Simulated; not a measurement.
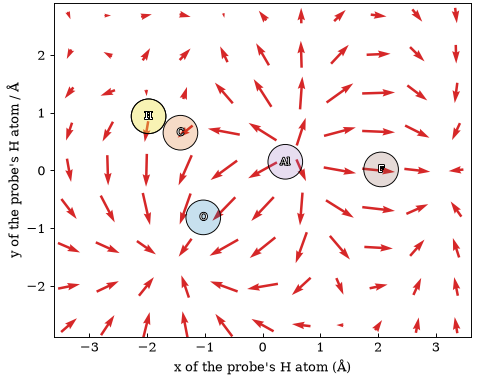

CH₂AlFO (SMILES [F][Al]1[CH2][O]1) with the probe H2O. The probe is moved over a plane parallel to the molecule's main plane, 3.01 Å above it. First axis: x of the probe's H atom. Second axis: y of the probe's H atom. Nothing is relaxed (molecule and probe rigid, the probe upright with H nearest the plane). The grid has 11 × 9 points. Points are written as (first, second). The calculation used an electronic-structure code, RKS B3LYP-D4/def2-SVPD.

The picture shows arrows along the force (downhill), their lengths compressed, labelled circles for the molecule's atoms, projected on the plane.

**The arrows alone are given. Where are the wells?**

The arrows converge at about (−1.52 Å, −1.56 Å); about (3.07 Å, −0.04 Å) (2.5 kJ/mol up) (read from the interpolated surface).

The energy map of the same scan:

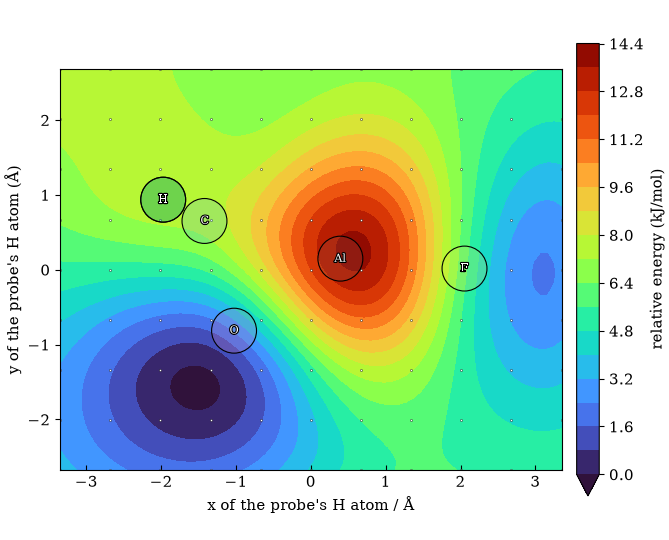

Energies are in kJ/mol, from the lowest grid point; between grid points the surface is interpolated.

Time and hardware: the run behind this (9 atoms in its input) took 11 min of wall time on one thread of Arm Neoverse V2. Launch command: `dft run input.yaml --threads 1 --pin off --max-ram 2560MiB --backend cpu --events-out ev --progress --plain --runs-dir out`. The host was shared, so the time is rough. The program was a development build.
